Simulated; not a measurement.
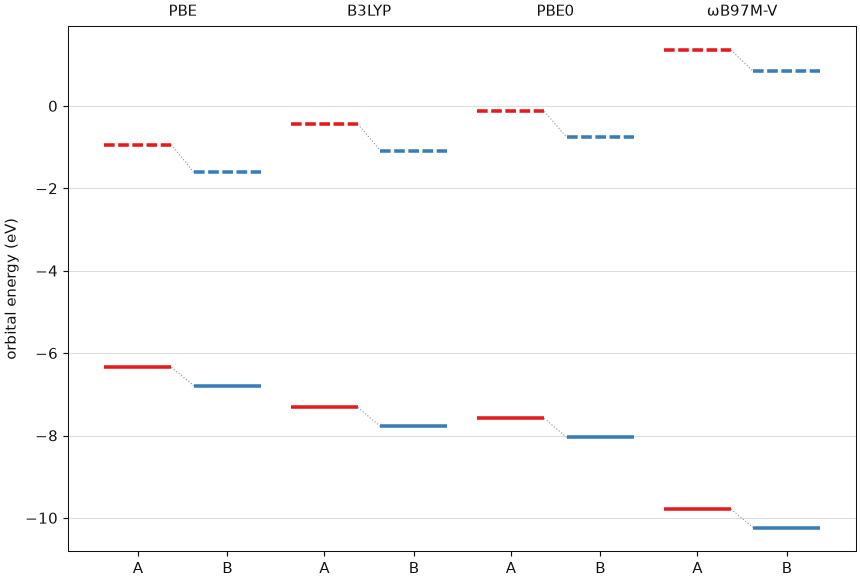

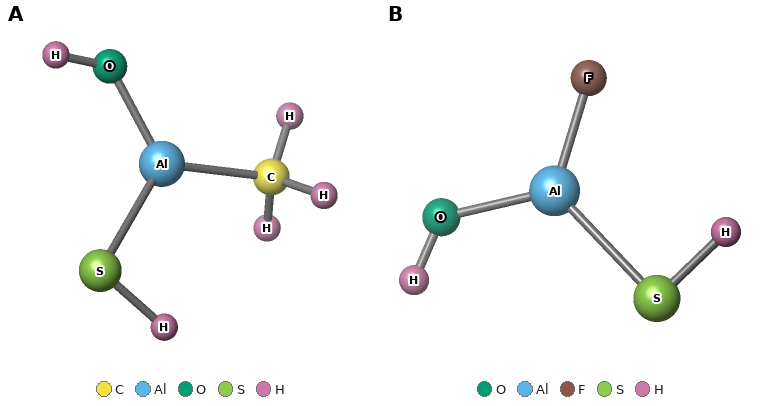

One change: A, CH₅AlOS (SMILES [CH3][Al]([OH])[SH]), becomes B, AlH₂SOF (SMILES [OH][Al]([F])[SH]). CH₃ on Al is replaced by F. HOMO (solid) and LUMO (dashed) computed in def2-TZVPP at PBE0-D4/def2-TZVP geometries, both minima by their frequencies, gas phase. Empty levels above zero depend strongly on the basis.

### What does the change do to HOMO and LUMO?

PBE: the HOMO falls by 0.44 eV, the LUMO falls by 0.68 eV, and the separation goes from 5.41 to 5.18 eV. B3LYP: the HOMO falls by 0.46 eV, the LUMO falls by 0.64 eV, and the separation goes from 6.88 to 6.69 eV. PBE0: the HOMO falls by 0.46 eV, the LUMO falls by 0.63 eV, and the separation goes from 7.45 to 7.29 eV. ωB97M-V: the HOMO falls by 0.45 eV, the LUMO falls by 0.51 eV, and the separation goes from 11.14 to 11.08 eV.

### Do the functionals agree on the effect?

They agree on the direction for both levels; the HOMO shift lies between −0.46 and −0.44 eV and the LUMO shift between −0.68 and −0.51 eV, while the separations themselves differ by up to 5.9 eV between functionals.
